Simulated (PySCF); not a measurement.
# C3H5FSeSi: core binding energies at several levels of theory, part 3 of 4

PySCF 2.14.0. Atoms count from 0. The steps go on from the part before.

### 8 X-ray photoelectron lines: SCAN, X2C

Job settings and geometry (Å):

```
{"job": {"kind": "xps", "basis": "pcX-1"}, "charge": 0, "multiplicity": 1}
F      1.100056    -1.331339    -1.680486
C      1.184231    -0.798926    -0.415338
Si     0.469186     0.984049    -0.391498
C     -1.207432     0.640627     0.332983
C     -1.321488    -0.579916     0.879482
Se     0.104590    -1.836490     0.846427
H      2.227887    -0.878372    -0.070842
H      1.303611     1.855250     0.492780
H      0.467245     1.539830    -1.774999
H     -2.054044     1.332086     0.376717
H     -2.221441    -0.937877     1.393110
```

Method: delta-SCF UKS SCAN, pcX-1 on the ionised atom, pcseg-1 elsewhere, spin-free X2C.

The program printed:

```text
ground state, core basis on atom 0 (F), 136 functions
  cycle   1  E = -2930.53687015  |g| = 6.03e-01
  cycle   2  E = -2930.41525165  |g| = 1.02e+00
  cycle   3  E = -2930.59874196  |g| = 1.27e-01
  cycle   4  E = -2930.60246046  |g| = 4.93e-02
  cycle   5  E = -2930.60303719  |g| = 3.01e-02
  cycle   6  E = -2930.60327382  |g| = 5.15e-03
  cycle   7  E = -2930.60328520  |g| = 9.14e-04
  cycle   8  E = -2930.60328280  |g| = 5.16e-04
  cycle   9  E = -2930.60328539  |g| = 1.87e-04
  E(ground) = -2930.64794962 Eh
hole in F 1s of atom 0
  cycle   1  E = -2904.26254755  |g| = 2.57e+00
  cycle   2  E = -2903.09773901  |g| = 2.51e+00
  cycle   3  E = -2904.40563208  |g| = 1.06e+00
  cycle   4  E = -2904.98489732  |g| = 5.42e-01
  cycle   5  E = -2905.13941549  |g| = 1.61e-01
  cycle   6  E = -2905.14089271  |g| = 1.58e-01
  cycle   7  E = -2905.15522242  |g| = 1.27e-02
  cycle   8  E = -2905.15531128  |g| = 4.63e-03
  cycle   9  E = -2905.15532156  |g| = 2.28e-03
  cycle  10  E = -2905.15532606  |g| = 9.05e-04
  cycle  11  E = -2905.15532515  |g| = 4.40e-04
  E(ion) = -2905.20572567 Eh   <S^2> = 0.7579   hole on atom = 1.000   binding energy = 692.318 eV
ground state, core basis on atom 1 (C), 136 functions
  cycle   1  E = -2930.60538752  |g| = 4.24e-02
  cycle   2  E = -2930.60491168  |g| = 5.97e-02
  cycle   3  E = -2930.60567610  |g| = 9.46e-03
  cycle   4  E = -2930.60570376  |g| = 3.90e-03
  cycle   5  E = -2930.60570597  |g| = 2.17e-03
  cycle   6  E = -2930.60570487  |g| = 3.58e-04
  E(ground) = -2930.64824989 Eh
hole in C 1s of atom 1
  cycle   1  E = -2919.25813196  |g| = 1.51e+00
  cycle   2  E = -2915.89338093  |g| = 2.76e+00
  cycle   3  E = -2919.12444984  |g| = 1.22e+00
  cycle   4  E = -2919.75714192  |g| = 4.93e-01
  cycle   5  E = -2919.82498379  |g| = 2.12e-01
  cycle   6  E = -2919.84021133  |g| = 7.89e-02
  cycle   7  E = -2919.84343216  |g| = 2.78e-02
  cycle   8  E = -2919.84388318  |g| = 9.42e-03
  cycle   9  E = -2919.84392858  |g| = 5.18e-03
  cycle  10  E = -2919.84394749  |g| = 1.70e-03
  cycle  11  E = -2919.84394941  |g| = 6.55e-04
  cycle  12  E = -2919.84395119  |g| = 3.22e-04
  E(ion) = -2919.88696593 Eh   <S^2> = 0.7778   hole on atom = 1.000   binding energy = 292.829 eV
ground state, core basis on atom 2 (Si), 148 functions
  cycle   1  E = -2930.70310429  |g| = 1.83e-01
  cycle   2  E = -2930.70257142  |g| = 6.35e-02
  cycle   3  E = -2930.70173671  |g| = 8.08e-02
  cycle   4  E = -2930.70352534  |g| = 8.71e-03
  cycle   5  E = -2930.70353870  |g| = 4.53e-03
  cycle   6  E = -2930.70354607  |g| = 9.01e-04
  cycle   7  E = -2930.70354636  |g| = 1.84e-04
  E(ground) = -2930.70439645 Eh
hole in Si 1s of atom 2
  cycle   1  E = -2861.76780025  |g| = 4.35e+00
  cycle   2  E = -2861.48269278  |g| = 2.26e+00
  cycle   3  E = -2861.88793798  |g| = 1.17e+00
  cycle   4  E = -2862.65862094  |g| = 5.31e-01
  cycle   5  E = -2862.78397141  |g| = 2.80e-01
  cycle   6  E = -2862.82718451  |g| = 6.12e-02
  cycle   7  E = -2862.82827075  |g| = 3.56e-02
  cycle   8  E = -2862.82877299  |g| = 7.88e-03
  cycle   9  E = -2862.82880102  |g| = 2.25e-03
  cycle  10  E = -2862.82880588  |g| = 5.61e-04
  cycle  11  E = -2862.82880727  |g| = 4.10e-04
  E(ion) = -2862.83870170 Eh   <S^2> = 0.7523   hole on atom = 1.000   binding energy = 1846.720 eV
hole in Si 2p of atom 2
  cycle   1  E = -2926.42256799  |g| = 1.23e+00
  cycle   2  E = -2926.05077633  |g| = 1.25e+00
  cycle   3  E = -2926.59189509  |g| = 4.81e-01
  cycle   4  E = -2926.72197738  |g| = 2.16e-01
  cycle   5  E = -2926.74427943  |g| = 8.69e-02
  cycle   6  E = -2926.74817619  |g| = 2.57e-02
  cycle   7  E = -2926.74843530  |g| = 8.36e-03
  cycle   8  E = -2926.74846135  |g| = 2.95e-03
  cycle   9  E = -2926.74846408  |g| = 6.31e-04
  cycle  10  E = -2926.74846572  |g| = 3.33e-04
  E(ion) = -2926.76174254 Eh   <S^2> = 0.7528   hole on atom = 1.002   binding energy = 107.285 eV
  2p3/2 = 107.054 eV   2p1/2 = 107.675 eV
ground state, core basis on atom 3 (C), 136 functions
  cycle   1  E = -2930.60616296  |g| = 4.84e-02
  cycle   2  E = -2930.60563671  |g| = 6.46e-02
  cycle   3  E = -2930.60664672  |g| = 1.93e-02
  cycle   4  E = -2930.60675878  |g| = 5.59e-03
  cycle   5  E = -2930.60676258  |g| = 2.65e-03
  cycle   6  E = -2930.60676723  |g| = 4.53e-04
  E(ground) = -2930.65003893 Eh
hole in C 1s of atom 3
  cycle   1  E = -2919.35999058  |g| = 1.51e+00
  cycle   2  E = -2917.79335669  |g| = 2.15e+00
  cycle   3  E = -2919.67864546  |g| = 6.45e-01
  cycle   4  E = -2919.76996697  |g| = 5.39e-01
  cycle   5  E = -2919.94914064  |g| = 1.06e-01
  cycle   6  E = -2919.95364372  |g| = 4.60e-02
  cycle   7  E = -2919.95479291  |g| = 1.24e-02
  cycle   8  E = -2919.95489060  |g| = 5.96e-03
  cycle   9  E = -2919.95492123  |g| = 2.93e-03
  cycle  10  E = -2919.95493346  |g| = 1.29e-03
  cycle  11  E = -2919.95493948  |g| = 6.63e-04
  cycle  12  E = -2919.95493941  |g| = 3.42e-04
  E(ion) = -2919.99778635 Eh   <S^2> = 0.7848   hole on atom = 1.000   binding energy = 289.863 eV
ground state, core basis on atom 4 (C), 136 functions
  cycle   1  E = -2930.60590849  |g| = 5.70e-02
  cycle   2  E = -2930.60225508  |g| = 1.28e-01
  cycle   3  E = -2930.60667392  |g| = 8.66e-03
  cycle   4  E = -2930.60669386  |g| = 5.62e-03
  cycle   5  E = -2930.60670678  |g| = 1.60e-03
  cycle   6  E = -2930.60670784  |g| = 3.42e-04
  E(ground) = -2930.65002058 Eh
hole in C 1s of atom 4
  cycle   1  E = -2919.31236712  |g| = 1.51e+00
  cycle   2  E = -2917.45103086  |g| = 2.31e+00
  cycle   3  E = -2919.71828205  |g| = 5.65e-01
  cycle   4  E = -2919.75128995  |g| = 5.13e-01
  cycle   5  E = -2919.87219014  |g| = 2.39e-01
  cycle   6  E = -2919.90525476  |g| = 8.38e-02
  cycle   7  E = -2919.90937466  |g| = 2.52e-02
  cycle   8  E = -2919.90990756  |g| = 9.09e-03
  cycle   9  E = -2919.91006887  |g| = 7.92e-03
  cycle  10  E = -2919.91020815  |g| = 5.73e-03
  cycle  11  E = -2919.91030968  |g| = 2.84e-03
  cycle  12  E = -2919.91032157  |g| = 1.03e-03
  cycle  13  E = -2919.91032307  |g| = 7.45e-04
  cycle  14  E = -2919.91032188  |g| = 2.60e-04
  E(ion) = -2919.95269252 Eh   <S^2> = 0.8519   hole on atom = 1.000   binding energy = 291.089 eV
```

Wall time 49 s (1 thread of Intel Xeon Platinum 8259CL at 2.50GHz, shared host); peak memory 0.57 GiB.

Binding energies by hole, beside the orbital energy of the ground state; the difference holds orbital relaxation and, for a density functional, its self-interaction error:

```
       hole  stands for                                       environment  ΔSCF (eV; 2p as the shell's mean)  −ε (eV)   ⟨S²⟩
  F1s on F0          F0                         fluorine on an sp3 carbon                             692.32    666.3  0.758
  C1s on C1          C1                  sp3 CH bonded to F and Se and Si                             292.83    276.4  0.778
Si1s on Si2         Si2  silicon bonded to 2 C, 2 H, in a 5-membered ring                            1846.72   1793.6  0.752
Si2p on Si2         Si2  silicon bonded to 2 C, 2 H, in a 5-membered ring                             107.26     96.5  0.753
  C1s on C3          C3                                         alkene CH                             289.86    273.7  0.785
  C1s on C4          C4                                         alkene CH                  291.09 (doubtful)    275.0  0.852
```

Doubtful: the ion did not converge, its hole moved, or its ⟨S²⟩ is well above 0.75.

With the spin-orbit splitting: Si2 2p3/2 107.05, 2p1/2 107.67 eV. The table gives each 2p level as the mean over the whole 2p shell (two parts 2p3/2, one part 2p1/2), which differs a little from the single hole in the log.

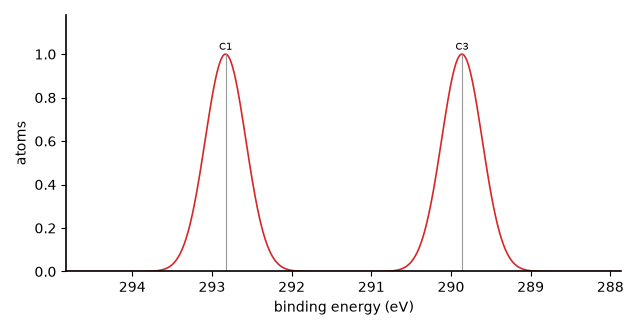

The C1s photoelectron lines, weighted by the number of atoms. Only 2 of the 3 C atoms are covered by sound results. Lines are broadened to a width of 0.60 eV (Gaussian).

### 9 Core holes by ΔSCF: SCAN, X2C

The job, as its differences from that of step 8:

```diff
@@ -1,2 +1,2 @@
-{"job": {"kind": "xps", "basis": "pcX-1"}, "charge": 0, "multiplicity": 1}
+{"job": {"kind": "xps", "basis": "def2-TZVP"}, "charge": 0, "multiplicity": 1}
 F      1.100056    -1.331339    -1.680486
```

Level: delta-SCF UKS SCAN, def2-TZVP on the ionised atom, pcseg-1 elsewhere, spin-free X2C.

The program printed:

```text
ground state, core basis on atom 0 (F), 143 functions
  cycle   1  E = -2930.59893566  |g| = 5.93e-01
  cycle   2  E = -2930.46502589  |g| = 1.05e+00
  cycle   3  E = -2930.66166264  |g| = 1.26e-01
  cycle   4  E = -2930.66523078  |g| = 4.66e-02
  cycle   5  E = -2930.66572962  |g| = 2.89e-02
  cycle   6  E = -2930.66595822  |g| = 5.41e-03
  cycle   7  E = -2930.66596977  |g| = 1.42e-03
  cycle   8  E = -2930.66596913  |g| = 9.66e-04
  cycle   9  E = -2930.66596858  |g| = 1.52e-04
  E(ground) = -2930.71093972 Eh
hole in F 1s of atom 0
  cycle   1  E = -2904.31181728  |g| = 2.46e+00
  cycle   2  E = -2903.16305292  |g| = 2.30e+00
  cycle   3  E = -2904.37391759  |g| = 1.11e+00
  cycle   4  E = -2905.07176938  |g| = 4.69e-01
  cycle   5  E = -2905.17508766  |g| = 1.81e-01
  cycle   6  E = -2905.18204302  |g| = 1.48e-01
  cycle   7  E = -2905.19445407  |g| = 1.21e-02
  cycle   8  E = -2905.19454047  |g| = 3.61e-03
  cycle   9  E = -2905.19455103  |g| = 1.00e-03
  cycle  10  E = -2905.19455232  |g| = 5.86e-04
  cycle  11  E = -2905.19455385  |g| = 4.10e-04
  E(ion) = -2905.24581912 Eh   <S^2> = 0.7576   hole on atom = 1.000   binding energy = 692.941 eV
ground state, core basis on atom 1 (C), 143 functions
  cycle   1  E = -2930.63215302  |g| = 7.68e-02
  cycle   2  E = -2930.62995403  |g| = 1.39e-01
  cycle   3  E = -2930.63305571  |g| = 6.63e-03
  cycle   4  E = -2930.63306272  |g| = 2.80e-03
  cycle   5  E = -2930.63306777  |g| = 1.50e-03
  cycle   6  E = -2930.63306497  |g| = 3.46e-04
  E(ground) = -2930.67578286 Eh
hole in C 1s of atom 1
  cycle   1  E = -2919.28466458  |g| = 1.48e+00
  cycle   2  E = -2915.98423293  |g| = 2.59e+00
  cycle   3  E = -2919.04164858  |g| = 1.28e+00
  cycle   4  E = -2919.75836681  |g| = 5.04e-01
  cycle   5  E = -2919.83581481  |g| = 2.23e-01
  cycle   6  E = -2919.85228792  |g| = 7.33e-02
  cycle   7  E = -2919.85513841  |g| = 2.55e-02
  cycle   8  E = -2919.85551307  |g| = 9.90e-03
  cycle   9  E = -2919.85556569  |g| = 5.73e-03
  cycle  10  E = -2919.85558587  |g| = 1.78e-03
  cycle  11  E = -2919.85558894  |g| = 7.29e-04
  cycle  12  E = -2919.85558832  |g| = 2.85e-04
  E(ion) = -2919.89850542 Eh   <S^2> = 0.7766   hole on atom = 1.000   binding energy = 293.265 eV
ground state, core basis on atom 2 (Si), 145 functions
  cycle   1  E = -2930.65340828  |g| = 4.11e-02
  cycle   2  E = -2930.65332713  |g| = 3.59e-02
  cycle   3  E = -2930.65348834  |g| = 1.93e-02
  cycle   4  E = -2930.65360108  |g| = 3.40e-03
  cycle   5  E = -2930.65360131  |g| = 1.20e-03
  cycle   6  E = -2930.65360177  |g| = 4.74e-04
  E(ground) = -2930.65547297 Eh
hole in Si 1s of atom 2
  cycle   1  E = -2861.69974690  |g| = 2.95e+00
  cycle   2  E = -2860.84440711  |g| = 2.08e+00
  cycle   3  E = -2861.36660040  |g| = 1.32e+00
  cycle   4  E = -2862.53178153  |g| = 4.36e-01
  cycle   5  E = -2862.57492506  |g| = 3.41e-01
  cycle   6  E = -2862.63939853  |g| = 5.94e-02
  cycle   7  E = -2862.64081264  |g| = 2.38e-02
  cycle   8  E = -2862.64106672  |g| = 7.27e-03
  cycle   9  E = -2862.64109157  |g| = 1.87e-03
  cycle  10  E = -2862.64109258  |g| = 7.97e-04
  cycle  11  E = -2862.64109316  |g| = 5.19e-04
  cycle  12  E = -2862.64109497  |g| = 2.62e-04
  E(ion) = -2862.65156869 Eh   <S^2> = 0.7522   hole on atom = 1.000   binding energy = 1850.480 eV
hole in Si 2p of atom 2
  cycle   1  E = -2926.37277009  |g| = 1.19e+00
  cycle   2  E = -2925.77234844  |g| = 1.32e+00
  cycle   3  E = -2926.47225767  |g| = 5.61e-01
  cycle   4  E = -2926.66073946  |g| = 2.45e-01
  cycle   5  E = -2926.68847463  |g| = 1.06e-01
  cycle   6  E = -2926.69438429  |g| = 2.94e-02
  cycle   7  E = -2926.69475354  |g| = 9.81e-03
  cycle   8  E = -2926.69478999  |g| = 3.47e-03
  cycle   9  E = -2926.69479781  |g| = 9.06e-04
  cycle  10  E = -2926.69479865  |g| = 4.54e-04
  E(ion) = -2926.71005755 Eh   <S^2> = 0.7526   hole on atom = 1.003   binding energy = 107.360 eV
  2p3/2 = 107.136 eV   2p1/2 = 107.747 eV
ground state, core basis on atom 3 (C), 143 functions
  cycle   1  E = -2930.62706535  |g| = 2.73e-02
  cycle   2  E = -2930.62677727  |g| = 4.29e-02
  cycle   3  E = -2930.62720907  |g| = 1.18e-02
  cycle   4  E = -2930.62725276  |g| = 3.22e-03
  cycle   5  E = -2930.62725543  |g| = 1.24e-03
  cycle   6  E = -2930.62725488  |g| = 2.09e-04
  E(ground) = -2930.67096411 Eh
hole in C 1s of atom 3
  cycle   1  E = -2919.37903019  |g| = 1.48e+00
  cycle   2  E = -2917.81660076  |g| = 2.03e+00
  cycle   3  E = -2919.64260678  |g| = 6.87e-01
  cycle   4  E = -2919.82945306  |g| = 4.58e-01
  cycle   5  E = -2919.95062919  |g| = 1.34e-01
  cycle   6  E = -2919.95858094  |g| = 4.55e-02
  cycle   7  E = -2919.95981448  |g| = 1.27e-02
  cycle   8  E = -2919.95992858  |g| = 6.75e-03
  cycle   9  E = -2919.95996381  |g| = 3.05e-03
  cycle  10  E = -2919.95997950  |g| = 1.52e-03
  cycle  11  E = -2919.95998449  |g| = 7.66e-04
  cycle  12  E = -2919.95998670  |g| = 3.17e-04
  E(ion) = -2920.00307173 Eh   <S^2> = 0.7839   hole on atom = 1.000   binding energy = 290.288 eV
ground state, core basis on atom 4 (C), 143 functions
  cycle   1  E = -2930.62849130  |g| = 2.70e-02
  cycle   2  E = -2930.62778384  |g| = 5.70e-02
  cycle   3  E = -2930.62868452  |g| = 6.33e-03
  cycle   4  E = -2930.62869116  |g| = 3.26e-03
  cycle   5  E = -2930.62869676  |g| = 1.18e-03
  cycle   6  E = -2930.62869819  |g| = 2.73e-04
  E(ground) = -2930.67261992 Eh
hole in C 1s of atom 4
  cycle   1  E = -2919.33342941  |g| = 1.48e+00
  cycle   2  E = -2917.45579357  |g| = 2.19e+00
  cycle   3  E = -2919.67696352  |g| = 6.28e-01
  cycle   4  E = -2919.79521563  |g| = 4.52e-01
  cycle   5  E = -2919.87771715  |g| = 2.45e-01
  cycle   6  E = -2919.91158756  |g| = 8.64e-02
  cycle   7  E = -2919.91606634  |g| = 2.24e-02
  cycle   8  E = -2919.91657039  |g| = 9.45e-03
  cycle   9  E = -2919.91676649  |g| = 8.07e-03
  cycle  10  E = -2919.91691532  |g| = 6.60e-03
  cycle  11  E = -2919.91703580  |g| = 3.78e-03
  cycle  12  E = -2919.91705696  |g| = 1.52e-03
  cycle  13  E = -2919.91705729  |g| = 9.84e-04
  cycle  14  E = -2919.91706070  |g| = 2.85e-04
  E(ion) = -2919.95980660 Eh   <S^2> = 0.8536   hole on atom = 1.000   binding energy = 291.510 eV
```

Wall time 49 s (1 thread of Intel Xeon Platinum 8259CL at 2.50GHz, shared host); peak memory 0.57 GiB.

Binding energies by hole, beside the orbital energy of the ground state; the difference holds orbital relaxation and, for a density functional, its self-interaction error:

```
       hole  stands for                                       environment  ΔSCF (eV; 2p as the shell's mean)  −ε (eV)   ⟨S²⟩
  F1s on F0          F0                         fluorine on an sp3 carbon                             692.94    666.8  0.758
  C1s on C1          C1                  sp3 CH bonded to F and Se and Si                             293.26    276.4  0.777
Si1s on Si2         Si2  silicon bonded to 2 C, 2 H, in a 5-membered ring                            1850.48   1794.5  0.752
Si2p on Si2         Si2  silicon bonded to 2 C, 2 H, in a 5-membered ring                             107.34     96.5  0.753
  C1s on C3          C3                                         alkene CH                             290.29    273.7  0.784
  C1s on C4          C4                                         alkene CH                  291.51 (doubtful)    275.0  0.854
```

Doubtful: the ion did not converge, its hole moved, or its ⟨S²⟩ is well above 0.75.

With the spin-orbit splitting: Si2 2p3/2 107.14, 2p1/2 107.75 eV. The table gives each 2p level as the mean over the whole 2p shell (two parts 2p3/2, one part 2p1/2), which differs a little from the single hole in the log.

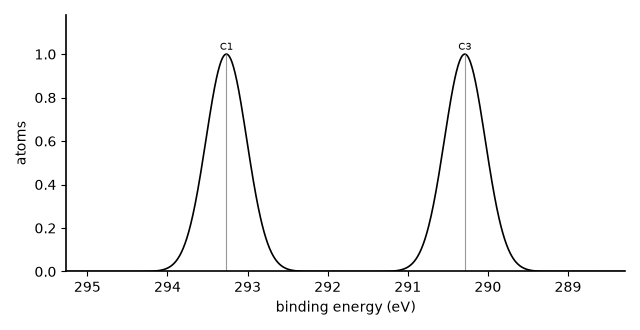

The C1s photoelectron lines, weighted by the number of atoms. Only 2 of the 3 C atoms are covered by sound results. Lines are broadened to a width of 0.60 eV (Gaussian).

[end of part 3 of 4]
